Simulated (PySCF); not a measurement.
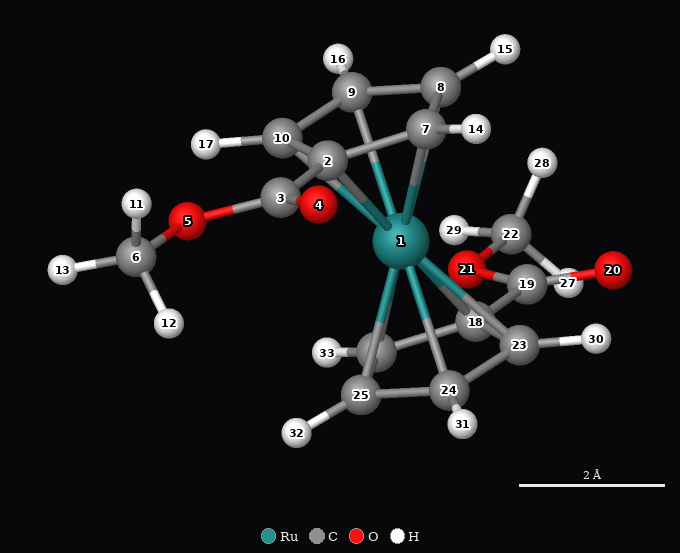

*The structure as given in the input (ball-and-stick view, seen at a tilt; atoms are numbered from 1 in the order of the input). Sticks mark near contacts.*

Bond lengths as drawn: C–C 1.42 to 1.47 Å, C–H 1.08 to 1.09 Å, C–O 1.21 to 1.42 Å and C–Ru 2.21 to 2.22 Å.

# Run report: C$_{14}$H$_{14}$O$_{4}$Ru, NMR shielding calculation

C$_{14}$H$_{14}$O$_{4}$Ru (Ru(C5H4COOMe)2), computed with PBE/cc-pVDZ Ru:jorge-DZP (PySCF 2.14.0).

The run did not end well. It belongs to a series of runs on one base structure; here: grid level 3; fitting ratio 2; basis cc-pVDZ with jorge-DZP.

Input file
```
{"job": {"kind": "hnmr", "xc": "PBE", "basis": {"default": "cc-pVDZ", "Ru": "jorge-DZP"}, "rel": "sf", "grid": 3, "aux_beta": 2.0}, "charge": 0, "multiplicity": 1}
Ru     0.302120    -0.076400     0.000710
C      0.005900    -1.292060     1.826590
C     -0.312370    -2.720980     1.949360
O      0.497540    -3.603720     2.104040
O     -1.642310    -2.941900     1.901240
C     -2.043830    -4.296870     2.025750
C      1.330730    -0.742130     1.846590
C      1.217210     0.668960     1.881980
C     -0.169390     1.006460     1.876520
C     -0.921010    -0.194950     1.833680
H     -1.682050    -4.716210     2.967040
H     -1.640720    -4.889580     1.201620
H     -3.130550    -4.295450     1.999140
H      2.234040    -1.324730     1.965250
H      2.034190     1.365230     2.018040
H     -0.576030     1.999820     2.014680
H     -1.991570    -0.288860     1.952730
C      0.619520     1.135830    -1.823500
C      1.010510     2.546750    -1.945770
O      2.141870     2.944210    -2.091040
O     -0.059650     3.366640    -1.909290
C      0.224420     4.751930    -2.031780
C      1.531450     0.028450    -1.839480
C      0.768830    -1.164070    -1.878350
C     -0.614130    -0.811640    -1.878760
C     -0.713830     0.602110    -1.836350
H      0.772310     4.947170    -2.955840
H      0.829440     5.090590    -1.187890
H     -0.736790     5.259320    -2.040700
H      2.602870     0.118530    -1.954120
H      1.164210    -2.162110    -2.012860
H     -1.438380    -1.498250    -2.021240
H     -1.614550     1.187910    -1.957990
```

The first line tells a small driver script what to run in PySCF; the rest is the geometry in Å.

Command:
```bash
OMP_NUM_THREADS=1 python <driver script> task.json out
```

What the program printed
```
stopped at the time limit
```

Outcome

| quantity | value |
| --- | --- |
| outcome | stopped at the time limit |
| hardware | 1 CPU thread, shared host |
| wall time | 5.3 min |
| peak memory | 2 GiB |

What went wrong

Settings chosen away from the usual ones: grid level 3; fitting ratio 2; basis cc-pVDZ with jorge-DZP. The run was cut off by its time limit, so the output is incomplete.

Hardware used: one thread of Intel Xeon Platinum 8259CL. The machine was shared with other jobs.
